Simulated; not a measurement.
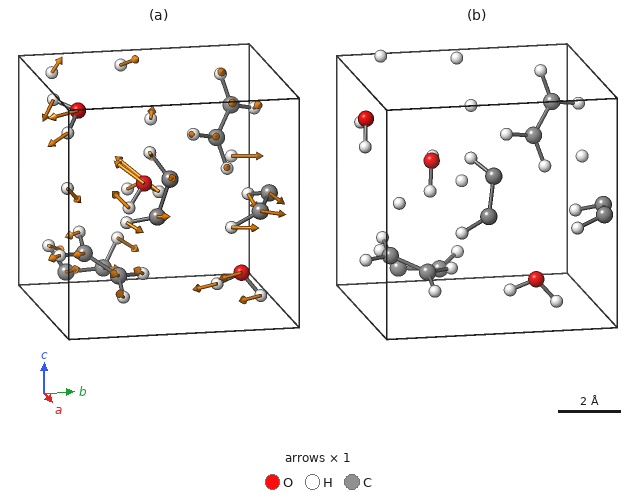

The structure of an amorphous cell of composition H₂₆C₁₀O₃ before (left) and after (right) a relaxation, at one scale. The orange arrows give the displacements, at their true length.

The picture is a ball-and-stick view of the cell of the calculation (origin shifted), seen slightly off an axis.

The cell holds 3 H2O + 5 C2H4. The run prepares the start of a later molecular dynamics calculation, from a guessed geometry.

The calculation used DFT PBE, scalar-relativistic, plane waves, PAW. Set-up: plane-wave cutoff 420 eV; k-point mesh 1 × 1 × 1; occupations fermi dirac; smearing width 0.05 eV; no spin polarisation; atoms relaxed in a fixed cell; force threshold 0.3 eV/Å; at most 15 steps.

Q: Describe what moved and what it gained.

A: The relaxation stopped without meeting its thresholds, so the last structure isn't shown to be converged. It used up its limit of 15 steps. The energy falls by 50.7 meV per atom in 14 geometry steps. The largest force component goes from 0.72 to 0.92 eV/Å. The forces were under the threshold at step 11 (counted from 0), but the run went on from there. The atom that moves furthest is an H atom (2.01 Å roughly along [−1 −1 1]). By element the largest moves are H 2.01 Å, O 1.37 Å, C 0.86 Å. The cell stays as it was. Some distances before and after: H–O 0.969 → 0.995 Å, C–H 1.085 → 1.097 Å, H–O 0.969 → 0.975 Å.

Limits of the set-up: the periodic images lie only 7.7 Å apart, so the values are limited by the cell's size.

Run time: the PBE relaxation behind this (39 atoms in its input) lasted 44 s of wall time on one thread of Arm Neoverse V2, with a peak memory of 0.43 GiB. Command: `dft run input.yaml --threads 1 --pin off --max-ram 3072MiB --backend cpu --events-out ev --progress --plain --runs-dir out`. The host was shared, so the time is rough. The program was a development build.
